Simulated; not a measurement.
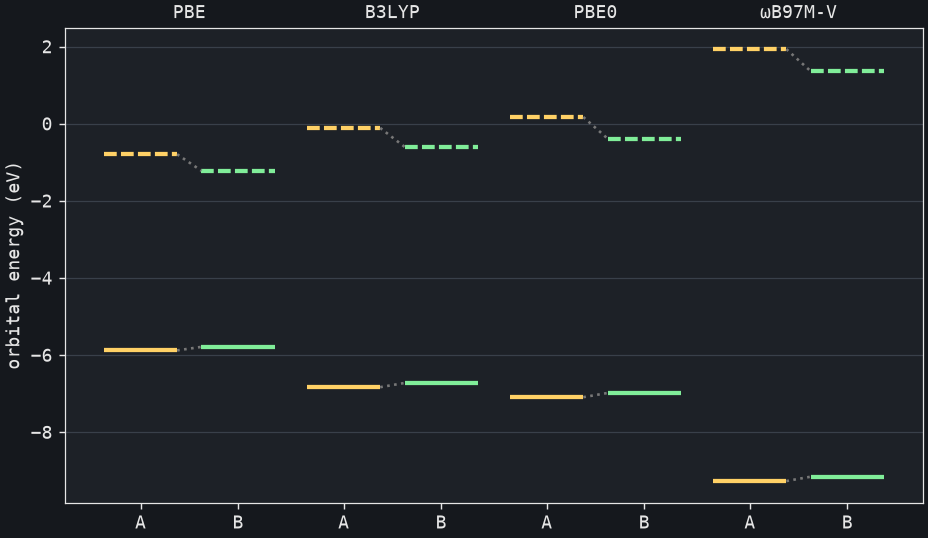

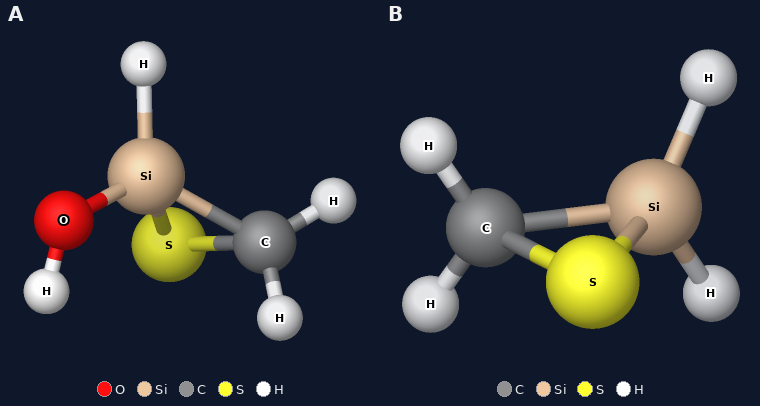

One change: A, CH₄OSSi (SMILES O[Si@H]1CS1), becomes B, CH₄SSi (SMILES C1[SiH2]S1). OH on Si is replaced by H. HOMO (solid) and LUMO (dashed) computed in def2-TZVPP at PBE0-D4/def2-TZVP geometries, both minima by their frequencies, gas phase. Empty levels above zero depend strongly on the basis.

Question: What does the change do to HOMO and LUMO?

Answer: PBE: the HOMO rises by 0.09 eV, the LUMO falls by 0.43 eV, and the separation goes from 5.09 to 4.57 eV. B3LYP: the HOMO rises by 0.11 eV, the LUMO falls by 0.49 eV, and the separation goes from 6.72 to 6.12 eV. PBE0: the HOMO rises by 0.11 eV, the LUMO falls by 0.56 eV, and the separation goes from 7.26 to 6.60 eV. ωB97M-V: the HOMO rises by 0.11 eV, the LUMO falls by 0.57 eV, and the separation goes from 11.20 to 10.51 eV.

Question: Do the functionals agree on the effect?

Answer: They agree on the direction for both levels; the HOMO shift lies between 0.09 and 0.11 eV and the LUMO shift between −0.57 and −0.43 eV, while the separations themselves differ by up to 6.1 eV between functionals.
